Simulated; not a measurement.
# Transmission over the surface Brillouin zone: Nb(100) / one layer of Pb(100) / Nb(100)

Electrons pass Nb(100) / one layer of Pb(100) / Nb(100) along the stacking direction (PBEsol). Each point is one wave vector in the plane, which is kept on the way through; one spin is counted, at 0.01 eV from the Fermi level. The mesh has 22 × 22 points. All parts share one lattice in the plane, so those that would have another are stretched or squeezed there. The atoms stand where they were built, without relaxation. Spin–orbit coupling is left out, which changes the bands of Pb strongly.

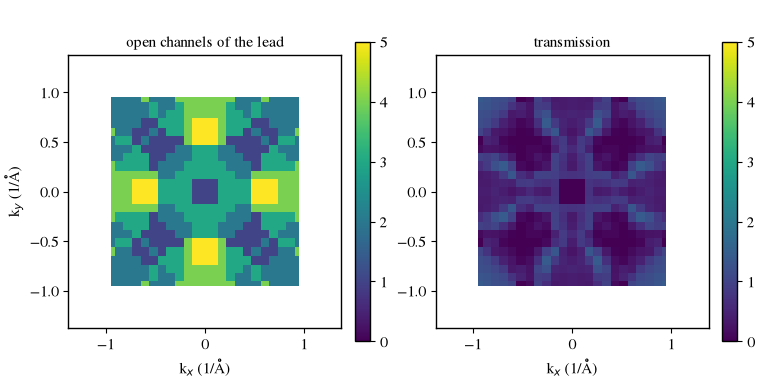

Averaged over the zone the lead offers 2.69 channels a cell and 0.55 passes, 21 %.

Values given without a source come from calculations.

Measured cost: 3.1 min on 4 threads of Intel Xeon Platinum 8375C at 2.90GHz (Ice Lake), shared host (SCF and transmission, PBEsol, Nb11Pb, 12 atoms, k-mesh 11×11×2, cutoff 420 eV).
